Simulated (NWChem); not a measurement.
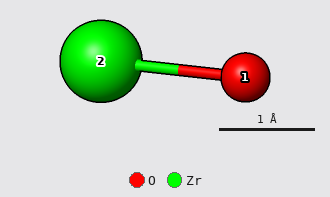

Figure 1. The structure as given in the input (ball-and-stick view, seen at a tilt; atoms are numbered from 1 in the order of the input). Sticks mark near contacts. Bond lengths as drawn: O–Zr 1.71 Å.

**ZrO: excited-state calculation**

The run: excited-state calculation of ZrO, SMILES [O][Zr]. Method and program: TDA (CAM-B3LYP)/def2-TZVP, RKS, core potentials def2-TZVP (NWChem 7.3.0).

Input:
```
start struct
memory 2200 mb
geometry noautosym nocenter noautoz
   O      0.000000     0.000000     0.000000
   Zr     0.000000     0.000000     1.711600
end
basis spherical bse
   * library def2-TZVP
end
ecp bse
   Zr library def2-TZVP
end
dft
   xc xcamb88 1.00 lyp 0.81 vwn_5 0.19 hfexch 1.00
   cam 0.33 cam_alpha 0.19 cam_beta 0.46
   mult 1
   grid xfine
   convergence energy 1e-08
   direct
   maxiter 100
   mulliken
   print low
end
tddft
   cis
   nroots 4
   notriplet
end
task tddft energy
```

Run on 1 thread of AMD EPYC (Zen 3), 192 GiB of memory available, shared host.

Run as:
```bash
nwchem struct.nw > struct.out
```

Log:
```
Northwest Computational Chemistry Package (NWChem) 7.3.0
             --------------------------------------------------------

           Job information
           ---------------

    nwchem branch   = 7.3.0
    use scalapack   = T
    input           = struct.nw
    prefix          = struct.
    data base       = ./struct.db
    status          = startup
    nproc           =        1

           Memory information
           ------------------

    heap     =     72089594 doubles =      550.0 Mbytes
    stack    =     72089599 doubles =      550.0 Mbytes
    global   =    144179200 doubles =     1100.0 Mbytes (distinct from heap & stack)
    total    =    288358393 doubles =     2200.0 Mbytes
    verify   = yes
    hardfail = no

           Directory information
           ---------------------

  0 permanent = .
  0 scratch   = .

                                NWChem Input Module
                                -------------------

 Scaling coordinates for geometry "geometry" by  1.889725989
 (inverse scale =  0.529177249)

                             Geometry "geometry" -> ""
                             -------------------------

 Output coordinates in angstroms (scale by  1.889725989 to convert to a.u.)

  No.       Tag          Charge          X              Y              Z
 ---- ---------------- ---------- -------------- -------------- --------------
    1 O                    8.0000     0.00000000     0.00000000     0.00000000
    2 Zr                  40.0000     0.00000000     0.00000000     1.71160000

      Atomic Mass
      -----------

      O                 15.994910
      Zr                89.904300

 Effective nuclear repulsion energy (a.u.)      98.9347509231

            Nuclear Dipole moment (a.u.)
            ----------------------------
        X                 Y               Z
 ---------------- ---------------- ----------------
     0.0000000000     0.0000000000   129.3782000821

            XYZ format geometry
            -------------------
     2
 geometry
 O                     0.00000000     0.00000000     0.00000000
 Zr                    0.00000000     0.00000000     1.71160000

 ==============================================================================
                                internuclear distances
 ------------------------------------------------------------------------------
       center one      |      center two      | atomic units |  angstroms
 ------------------------------------------------------------------------------
    2 Zr               |   1 O                |     3.23446  |     1.71160
 ------------------------------------------------------------------------------
                         number of included internuclear distances:          1
 ==============================================================================

 Summary of "ao basis" -> "" (spherical)
 ------------------------------------------------------------------------------
       Tag                 Description            Shells   Functions and Types
 ---------------- ------------------------------  ------  ---------------------
 *                         def2-TZVP                  on all atoms

                 ECP       "ecp basis" -> "" (cartesian)
                -----
  [basis functions not shown]

                                 NWChem DFT Module
                                 -----------------

                      Basis "ao basis" -> "ao basis" (spherical)
                      -----
  [basis functions not shown]

 Summary of "ao basis" -> "ao basis" (spherical)
 ------------------------------------------------------------------------------
       Tag                 Description            Shells   Functions and Types
 ---------------- ------------------------------  ------  ---------------------
 O                         def2-TZVP                11       31   5s3p2d1f
 Zr                        def2-TZVP                14       40   6s4p3d1f

  int_init: cando_txs set to always be  F
  Caching 1-el integrals
   Time after variat. SCF:      0.5

     ---------------------------------------------
      Total Density - Mulliken Population Analysis
     ---------------------------------------------

    Atom       Charge   Shell Charges
 -----------   ------   -------------------------------------------------------
    1 O    8     9.38   0.80  1.18  0.64  1.03  0.28  2.19  2.34  0.91  0.00  0.02  0.00
    2 Zr  12    10.62   0.03 -0.37  1.64  0.69  0.98  0.95  5.09  0.88  0.06  0.01  0.35  0.23  0.03  0.05
   Time prior to 1st pass:      0.5

           Memory utilization after 1st SCF pass:
           Heap Space remaining (MW):       36.56            36555778
          Stack Space remaining (MW):       72.09            72089116

   convergence    iter        energy       DeltaE   RMS-Dens  Diis-err    time
 ---------------- ----- ----------------- --------- --------- ---------  ------
 d= 0,ls=0.0,diis     1   -121.8454293397 -1.52D+02  4.34D-02  2.51D+00     3.6
 d= 0,ls=0.5,diis     2   -117.7134626957  4.13D+00  1.44D-02  3.47D+01     6.8
 d= 0,ls=0.5,diis     3   -120.7417760300 -3.03D+00  5.52D-03  1.41D+01     9.5
 d= 0,ls=0.5,diis     4   -121.5157420238 -7.74D-01  5.32D-03  6.82D+00    12.3
 d= 0,ls=0.5,diis     5   -122.0028255523 -4.87D-01  3.91D-03  1.87D+00    15.2
 d= 0,ls=0.5,diis     6   -122.1714669987 -1.69D-01  1.94D-03  2.67D-01    18.1
  Resetting Diis
 d= 0,ls=0.5,diis     7   -122.2016729893 -3.02D-02  9.34D-04  3.23D-02    21.0
 d= 0,ls=0.5,diis     8   -122.2065459520 -4.87D-03  7.49D-04  5.39D-03    24.0
 d= 0,ls=0.5,diis     9   -122.2073218024 -7.76D-04  3.85D-04  6.37D-03    27.0
 d= 0,ls=0.5,diis    10   -122.2078071347 -4.85D-04  3.31D-04  1.86D-03    30.0
 d= 0,ls=0.5,diis    11   -122.2080360941 -2.29D-04  2.39D-04  2.85D-04    32.9
 d= 0,ls=0.5,diis    12   -122.2081036943 -6.76D-05  1.69D-04  4.71D-05    35.8
 d= 0,ls=0.5,diis    13   -122.2081279647 -2.43D-05  1.19D-04  1.65D-05    38.9
 d= 0,ls=0.5,diis    14   -122.2081389183 -1.10D-05  7.82D-05  7.41D-06    41.7
 d= 0,ls=0.5,diis    15   -122.2081437748 -4.86D-06  5.35D-05  3.47D-06    44.5
 d= 0,ls=0.5,diis    16   -122.2081460378 -2.26D-06  3.80D-05  1.62D-06    47.3
 d= 0,ls=0.5,diis    17   -122.2081471132 -1.08D-06  2.59D-05  8.88D-07    50.2
 d= 0,ls=0.5,diis    18   -122.2081476189 -5.06D-07  1.85D-05  4.47D-07    53.1
 d= 0,ls=0.5,diis    19   -122.2081478619 -2.43D-07  1.26D-05  2.62D-07    56.0
 d= 0,ls=0.5,diis    20   -122.2081479813 -1.19D-07  8.58D-06  1.40D-07    58.8
 d= 0,ls=0.5,diis    21   -122.2081480388 -5.75D-08  5.83D-06  7.33D-08    61.6
 d= 0,ls=0.5,diis    22   -122.2081480665 -2.77D-08  3.99D-06  3.61D-08    64.4
 d= 0,ls=0.5,diis    23   -122.2081480797 -1.32D-08  2.76D-06  1.76D-08    67.2
 d= 0,ls=0.5,diis    24   -122.2081480860 -6.30D-09  1.91D-06  8.49D-09    69.9

         Total DFT energy =     -122.208148089008
      One electron energy =     -240.667858728216
           Coulomb energy =      103.051958050516
    Exchange-Corr. energy =      -14.272672688225
 Nuclear repulsion energy =       29.680425276917

 Numeric. integr. density =       20.000000003246

     Total iterative time =     71.9s

     ---------------------------------------------
      Total Density - Mulliken Population Analysis
     ---------------------------------------------

    Atom       Charge   Shell Charges
 -----------   ------   -------------------------------------------------------
    1 O    8     8.53   0.79  1.18  0.62  0.93  0.42  1.84  1.82  0.91  0.00  0.02  0.00
    2 Zr  12    11.47   0.03 -0.39  1.74  0.64  1.21  0.43  5.15  0.81  0.16  0.04  0.91  0.59  0.09  0.06

     -------------------------------------------
      Total Density - Lowdin Population Analysis
     -------------------------------------------

    Atom       Charge   Shell Charges
 -----------   ------   -------------------------------------------------------
    1 O    8     8.30   0.87  1.09  0.60  0.70  0.41  1.71  1.87  0.98  0.00  0.07  0.00
    2 Zr  12    11.70   0.00  0.00  1.10  0.87  0.89  0.69  4.37  1.45  0.32  0.08  0.83  0.77  0.20  0.12
  int_init: cando_txs set to always be  F
                                NWChem TDDFT Module
                                -------------------

            General Information
            -------------------
           No. of orbitals :     142
            Alpha orbitals :      71
             Beta orbitals :      71
        Alpha frozen cores :       0
         Beta frozen cores :       0
     Alpha frozen virtuals :       0
      Beta frozen virtuals :       0
         Spin multiplicity :       1
    Number of AO functions :      71
        Use of symmetry is : off
      Symmetry adaption is : off
         Schwarz screening :  0.10D-08

              XC Information
              --------------
              Hartree-Fock (Exact) Exchange   1.00
            CAM-Becke88 Exchange Functional   1.00
               VWN V Correlation Functional   0.19 local
       Lee-Yang-Parr Correlation Functional   0.81
           Alpha           :  0.19
           Beta            :  0.46
           Gamma           :  0.33

             TDDFT Information
             -----------------
          Calculation type : Tamm-Dancoff TDDFT
         Wavefunction type : Restricted singlets
          No. of electrons :      20
           Alpha electrons :      10
            Beta electrons :      10
              No. of roots :       4
          Max subspacesize :    4800
            Max iterations :     100
               Target root :       1
           Target symmetry : none
      Symmetry restriction : off
                 Algorithm : Optimal
        Davidson threshold :  0.10D-03

            Memory Information
            ------------------
          Available GA space size is         144174159 doubles
          Available MA space size is         110611388 doubles
          Length of a trial vector is          610
          Algorithm : Incore multiple tensor contraction
          Estimated peak GA usage is           8962875 doubles
          Estimated peak MA usage is              8400 doubles

    4 smallest eigenvalue differences (eV)
--------------------------------------------------------
  No. Spin  Occ  Vir  Irrep   E(Occ)    E(Vir)   E(Diff)
--------------------------------------------------------
    1    1   10   11 a        -0.233    -0.067     4.519
    2    1   10   12 a        -0.233    -0.067     4.519
    3    1   10   13 a        -0.233    -0.035     5.367
    4    1   10   14 a        -0.233    -0.035     5.367
--------------------------------------------------------

  Entering Davidson iterations

  Iter   NTrls   NConv    DeltaV     DeltaE      Time
  ----  ------  ------  ---------  ---------  ---------
    1      4       0     0.10E+00   0.10+100       10.3
    2      8       0     0.65E-01   0.22E-01        9.9
    3     12       0     0.17E-01   0.73E-02       10.1
    4     16       0     0.25E-02   0.24E-03       10.0
    5     20       2     0.62E-03   0.64E-05        9.9
    6     22       2     0.22E-03   0.28E-06        8.1
    7     24       4     0.40E-04   0.29E-07        8.0
  ----  ------  ------  ---------  ---------  ---------
  Convergence criterion met

  Ground state a        -122.208148089008 a.u.

  ----------------------------------------------------------------------------
  Root   1 singlet a              0.025249867 a.u.                0.6871 eV
  ----------------------------------------------------------------------------
     Transition Moments    X -0.00000   Y -0.00000   Z -0.00000
     Transition Moments   XX -3.07560  XY  0.00000  XZ -0.00000
     Transition Moments   YY  3.07560  YZ -0.00000  ZZ -0.00000
     Dipole Oscillator Strength                    0.0000000000
     Electric Quadrupole                           0.0000000008
     Magnetic Dipole                               0.0000000000
     Total Oscillator Strength                     0.0000000008

          sigma_e =   1.2785 Angstrom
          sigma_h =   1.9931 Angstrom
         |d_h->e| =   0.3344 Angstrom
            d_exc =   2.3921 Angstrom
            d_CD1 =   1.0490 Angstrom
            d_CD2 =  -1.3014 Angstrom
            d_CD3 =   2.7265 Angstrom
     Pearson C.C. =  -0.0006

     Occ.   10  a   ---  Virt.   11  a        0.99498
     Occ.   10  a   ---  Virt.   22  a       -0.09053
  ----------------------------------------------------------------------------
  Root   2 singlet a              0.025249873 a.u.                0.6871 eV
  ----------------------------------------------------------------------------
     Transition Moments    X -0.00000   Y  0.00000   Z  0.00000
     Transition Moments   XX  0.00000  XY  3.07560  XZ -0.00000
     Transition Moments   YY -0.00000  YZ  0.00000  ZZ  0.00000
     Dipole Oscillator Strength                    0.0000000000
     Electric Quadrupole                           0.0000000008
     Magnetic Dipole                               0.0000000000
     Total Oscillator Strength                     0.0000000008

          sigma_e =   1.2785 Angstrom
          sigma_h =   1.9931 Angstrom
         |d_h->e| =   0.3344 Angstrom
            d_exc =   2.3921 Angstrom
            d_CD1 =   1.0490 Angstrom
            d_CD2 =  -1.3014 Angstrom
            d_CD3 =   2.7265 Angstrom
     Pearson C.C. =  -0.0006

     Occ.   10  a   ---  Virt.   12  a       -0.99498
     Occ.   10  a   ---  Virt.   23  a        0.09053
  ----------------------------------------------------------------------------
  Root   3 singlet a              0.083625836 a.u.                2.2756 eV
  ----------------------------------------------------------------------------
     Transition Moments    X  0.91673   Y -0.96283   Z  0.00000
     Transition Moments   XX  0.00000  XY -0.00000  XZ  4.70829
     Transition Moments   YY  0.00000  YZ -4.94506  ZZ  0.00001
     Dipole Oscillator Strength                    0.0985353785
     Electric Quadrupole                           0.0000001452
     Magnetic Dipole                               0.0000001359
     Total Oscillator Strength                     0.0985356596

          sigma_e =   1.6423 Angstrom
          sigma_h =   1.9838 Angstrom
         |d_h->e| =   0.2065 Angstrom
            d_exc =   2.5826 Angstrom
            d_CD1 =   0.5480 Angstrom
            d_CD2 =  -1.6066 Angstrom
            d_CD3 =   2.7891 Angstrom
     Pearson C.C. =   0.0009

     Occ.   10  a   ---  Virt.   13  a       -0.85960
     Occ.   10  a   ---  Virt.   16  a        0.48921
     Occ.   10  a   ---  Virt.   20  a        0.10818
     Occ.   10  a   ---  Virt.   24  a       -0.06850
  ----------------------------------------------------------------------------
  Root   4 singlet a              0.083625866 a.u.                2.2756 eV
  ----------------------------------------------------------------------------
     Transition Moments    X  0.96283   Y  0.91673   Z -0.00000
     Transition Moments   XX -0.00000  XY -0.00000  XZ  4.94506
     Transition Moments   YY -0.00000  YZ  4.70829  ZZ -0.00001
     Dipole Oscillator Strength                    0.0985354168
     Electric Quadrupole                           0.0000001452
     Magnetic Dipole                               0.0000001359
     Total Oscillator Strength                     0.0985356979

          sigma_e =   1.6423 Angstrom
          sigma_h =   1.9838 Angstrom
         |d_h->e| =   0.2065 Angstrom
            d_exc =   2.5826 Angstrom
            d_CD1 =   0.5480 Angstrom
            d_CD2 =  -1.6066 Angstrom
            d_CD3 =   2.7891 Angstrom
     Pearson C.C. =   0.0009

     Occ.   10  a   ---  Virt.   14  a       -0.85960
     Occ.   10  a   ---  Virt.   17  a        0.48921
     Occ.   10  a   ---  Virt.   21  a        0.10818
     Occ.   10  a   ---  Virt.   25  a        0.06850

              Target root =      1
          Target symmetry = none
      Ground state energy =   -122.208148089008
        Excitation energy =      0.025249867158

  stored tddft:energy   -122.18289822184968

 Task  times  cpu:      138.9s     wall:      138.9s
 Total times  cpu:      138.9s     wall:      138.9s
```

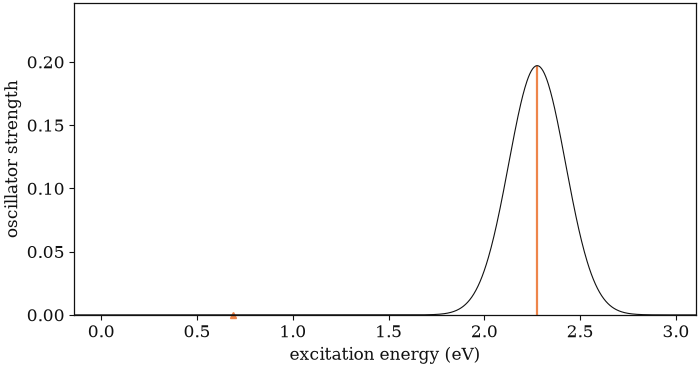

Figure 2. Computed excitations as sticks (degenerate states added up, dark ones marked on the axis), with a Gaussian envelope of 0.35 eV full width at half maximum, scaled to the tallest. Of the 4 states the lowest lies at 0.69 eV (f = 0.000); the strongest line is at 2.28 eV, or 545 nm (f = 0.197, summed over 2 states that lie within 0.004 eV).

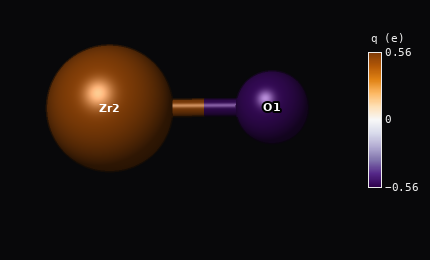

Figure 3. Mulliken charges, as the colour of each atom (ball-and-stick view, seen on its broad side; atoms are numbered from 1 in the order of the input). By element: O −0.53 and Zr +0.53 e.

Key numbers:

```json
{"quantity": "outcome", "value": "converged"}
{"quantity": "total energy", "value": "−122.208148 hartree"}
{"quantity": "lowest excitation", "value": "0.69 eV"}
{"quantity": "wall time", "value": "2.3 min"}
{"quantity": "peak memory", "value": "0.11 GiB"}
```
